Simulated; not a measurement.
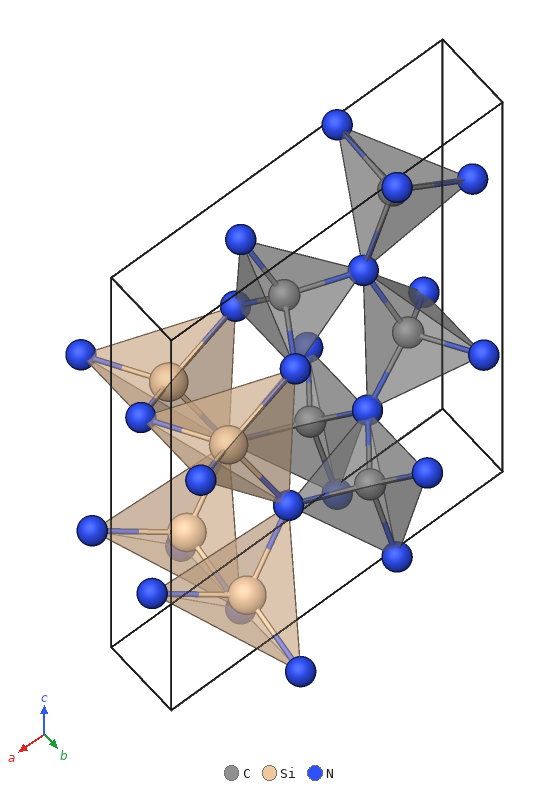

A polyhedral rendering, viewed from a general direction. Lines trace the edges of the conventional unit cell. Some neighbours outside the box are added.

SiC2N4, space group Pm (No. 6), a = 6.80 Å, b = 2.58 Å, c = 6.81 Å, α = 90.00°, β = 118.84°, γ = 90.00°.

Electronic-structure method: DFT, r2SCAN, plane waves, PAW. Parameters: 500 eV cutoff, k-points about 0.30 Å⁻¹ apart, no spin polarisation.

Predict the gap.

An insulator at this level, with a gap of 3.05 eV, indirect; the smallest direct gap is 3.09 eV.

How large is ε∞?

ε∞ averages 4.9.

The structure was taken from a structure type filled with these elements by a generator (whether the compound takes this form wasn't checked). Earlier steps of the study may have refined or changed the cell and positions. It went into a calculation with the program.

The run behind this (14 atoms in its input) took 66 s on one NVIDIA H100 GPU, with 2 threads of AMD EPYC 7R13 (Zen 3). The host was shared with other jobs. The program was a development build.
